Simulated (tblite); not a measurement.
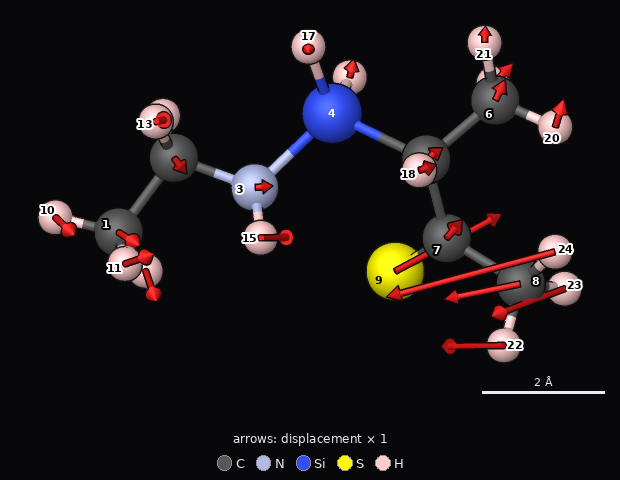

A relaxation of C₆H₁₅NSSi. The starting structure is drawn; red arrows show the displacements, at their true length. The two geometries are superimposed by the best rigid fit.

The picture is a ball-and-stick view, seen face on.

Theory: GFN2-xTB geometry optimisation, gas phase (tblite 0.8.0). 

Question: Atoms of which element are displaced furthest, and by how much?

Answer: Hydrogen: up to 2.91 Å, against 2.15 Å for sulfur.

Question: What happened in the run?

Answer: The atom that moves furthest after the best rigid fit is an H atom (2.91 Å). By element the largest moves are H 2.91 Å, S 2.15 Å, C 1.32 Å, N 0.32 Å, Si 0.19 Å. Some distances before and after: S–Si 2.945 → 3.644 Å, C–S 1.423 → 1.635 Å, C–Si 1.875 → 1.933 Å, N–Si 1.765 → 1.711 Å. Among the angles between lasting bonds that change: N–C–H 114.6° → 107.4°, C–N–Si 116.1° → 122.3°, C–C–C 108.1° → 114.0°. Among other motions, groups turn about C–C by about 80°, C–C by about 40°. The energy falls by 48.0 kcal/mol in 218 geometry steps. The run took 2.2 s on 1 thread of Intel(R) Xeon(R) 6975P-C (shared host).
